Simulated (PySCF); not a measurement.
# C₅H₈F₃NSi (SMILES FC(F)(F)C[C@H]1C=NC[SiH2]1): what the fields show

The calculation's input:

```
{"job": {"kind": "nmr", "xc": "PBE0", "basis": "pcSseg-1"}, "charge": 0, "multiplicity": 1}
F      2.635469    -0.419726    -1.232998
C      2.378476     0.364396    -0.174982
F      3.557049     0.576638     0.433487
F      1.995881     1.552670    -0.674551
C      1.353531    -0.235857     0.759622
C      0.051438    -0.532254     0.022225
C     -0.931611    -1.260782     0.909993
N     -2.148368    -0.967523     0.955638
C     -2.570838     0.137001     0.127458
Si    -0.988239     0.963602    -0.587755
H      1.192286     0.473942     1.573361
H      1.793169    -1.148380     1.174039
H      0.283375    -1.207061    -0.809976
H     -0.577452    -2.079629     1.524090
H     -3.193082     0.787090     0.745554
H     -3.230635    -0.269024    -0.642754
H     -0.963932     1.083456    -2.040066
H     -0.645276     2.187758     0.131678
```

Run with:

```sh
OMP_NUM_THREADS=1 python probes_run.py task.json out
```

Geometry: GFN2-xTB.

Level of theory: PBE0/pcSseg-1, SCF density, gas phase, non-relativistic in PySCF.

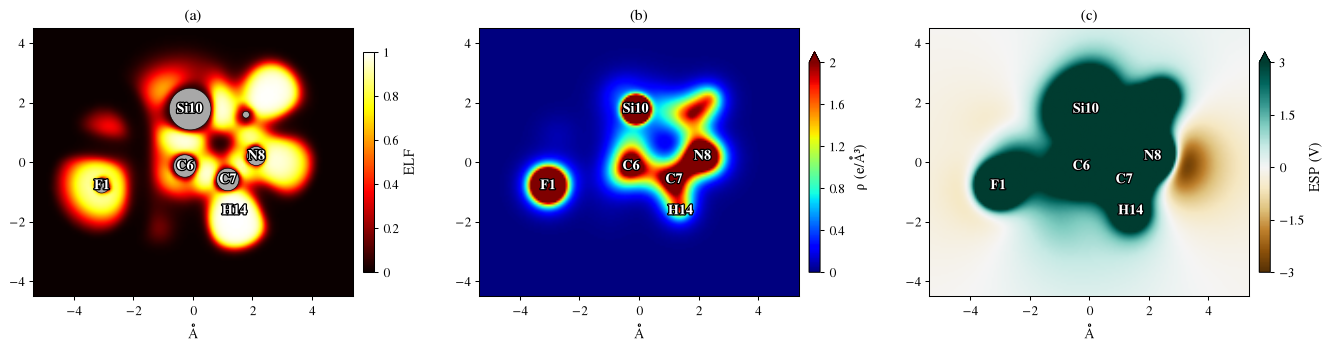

Figure 1. (a) ELF; (b) total electron density; (c) molecular electrostatic potential on the plane of atoms C7, C6 and Si10. Grey discs cover the atomic cores in the ELF map.

> Interpret the plot.

- The section cuts through F, C, N, Si and H sites.
- C–N (1.25 Å): the density is about 2.9 e/Å³ at the midpoint; the ELF peaks at about 0.90 between the atoms (a multiple bond).
- C–C (1.51 Å): ρ is about 1.7 e/Å³ halfway; the ELF peaks at about 0.95 between the atoms; a covalent bond.
- C–Si (1.92 Å): ρ at the midpoint is about 0.89 e/Å³; the ELF peaks at about 0.95 between the atoms; a covalent bond.
- C–H (1.08 Å): the density is about 2 e/Å³ at the midpoint; the ELF climbs to about 1 towards the hydrogen, as it does in any bond to H (a covalent bond by its length).
- The ELF also peaks beside F1 and N8, away from the bonds: lone-pair regions.
- In this plane, outside the dense part of the molecule, the potential is most negative (−2.6 V) near N8.

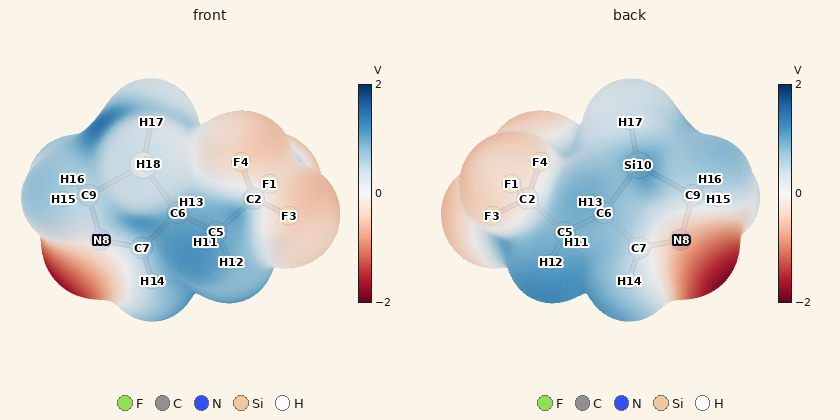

Figure 2. The electrostatic potential painted on the density surface at 0.002 e/bohr³, seen from the front and from behind; the colour scale runs from red (negative) to blue (positive).

> Describe the electrostatic potential map.

The most negative region (about −1.8 V) lies over N8, the most positive (about +1.4 V) over Si10. N8 is a likely acceptor of a hydrogen bond.

> What dipole moment does the calculation give?

Its dipole moment is 0.47 D.

The PBE0/pcSseg-1 NMR shielding run behind this (18 atoms in its input) took 96 s (wall time) on one thread of Arm Neoverse N1, with a peak memory of 0.96 GiB. The host was shared, so the time is rough.
